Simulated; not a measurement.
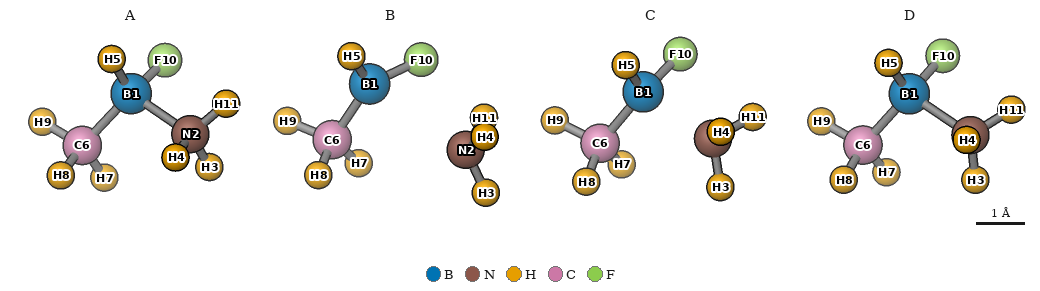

4 geometries from one relaxation of CH7BFN, in shuffled order. A ball-and-stick model, seen at a tilt.

The run was meant to prepare an end point of a later path (reaction) calculation, from a guessed geometry; whether the relaxed structure still is that end point isn't judged here.

Theory: RKS r2SCAN-D4/cc-pVDZ. (no spin polarisation; force threshold 0.03 eV/Å; at most 50 steps)

> Put them in the order of the run, from the start to the converged end.

B, C, D, A. They are steps 0, 3, 8, 12, at +0.707 eV, +0.281 eV, +0.044 eV relative to the last. The energy falls by 0.707 eV in 11 accepted moves (12 points after the start). Largest force component: 0.72 eV/Å at the start, 0.02 eV/Å at the end. The line search rejected the trial step at point 5 of the run, counted from 0. H4 moves most after the best rigid fit: 1.19 Å. By element the largest moves are H 1.19 Å, N 0.58 Å, B 0.52 Å, C 0.35 Å, F 0.28 Å. Near-neighbour distances that change, for instance: B1–N2 2.739 → 1.682 Å, B1–F10 1.342 → 1.417 Å, B1–C6 1.560 → 1.600 Å, B1–H5 1.212 → 1.232 Å. New bonds form, among them: B1–N2 (2.74 → 1.68 Å). Among the angles between lasting bonds that change: H5–B1–C6 123.6° → 116.5°, C6–B1–F10 120.0° → 114.2°, B1–C6–H8 110.2° → 113.6°.

Cost: the r2SCAN-D4/cc-pVDZ relaxation behind this (11 atoms in its input) took 35 s of wall time on 2 threads of Arm Neoverse V1, with a peak memory of 0.16 GiB. The command was `dft run input.yaml --threads 2 --pin off --max-ram 3072MiB --backend cpu --events-out ev --progress --plain --runs-dir out`. The host was shared, and the program was a development build.
